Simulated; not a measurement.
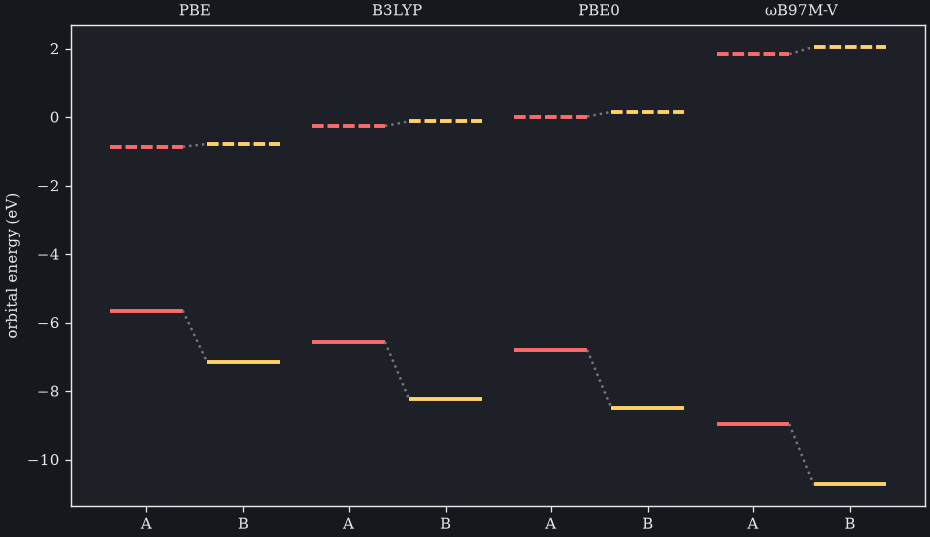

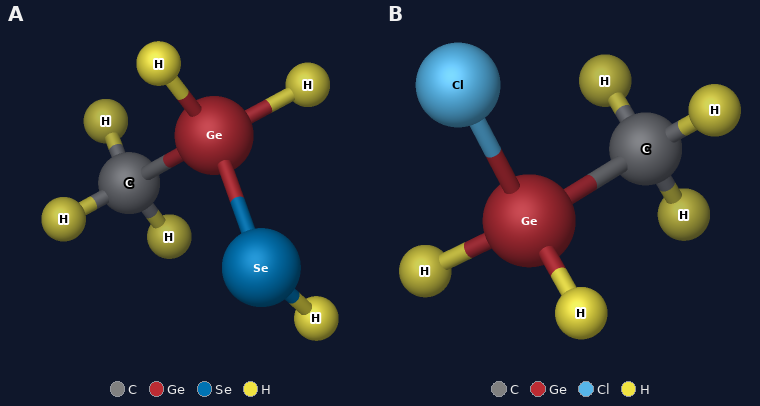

One change: A, CH₆GeSe (SMILES [CH3][GeH2][SeH]), becomes B, CH₅ClGe (SMILES [CH3][GeH2][Cl]). SeH on Ge is replaced by Cl. HOMO (solid) and LUMO (dashed) computed in def2-TZVPP at PBE0-D4/def2-TZVP geometries, both minima by their frequencies, gas phase. Empty levels above zero depend strongly on the basis.

What does the change do to HOMO and LUMO?

Answer. PBE: the HOMO falls by 1.49 eV, the LUMO rises by 0.08 eV, and the separation goes from 4.78 to 6.36 eV. B3LYP: the HOMO falls by 1.67 eV, the LUMO rises by 0.14 eV, and the separation goes from 6.30 to 8.11 eV. PBE0: the HOMO falls by 1.70 eV, the LUMO rises by 0.14 eV, and the separation goes from 6.81 to 8.65 eV. ωB97M-V: the HOMO falls by 1.77 eV, the LUMO rises by 0.21 eV, and the separation goes from 10.80 to 12.78 eV.

Do the functionals agree on the effect?

Answer. They agree on the direction for both levels; the HOMO shift lies between −1.77 and −1.49 eV and the LUMO shift between 0.08 and 0.21 eV, while the separations themselves differ by up to 6.4 eV between functionals.
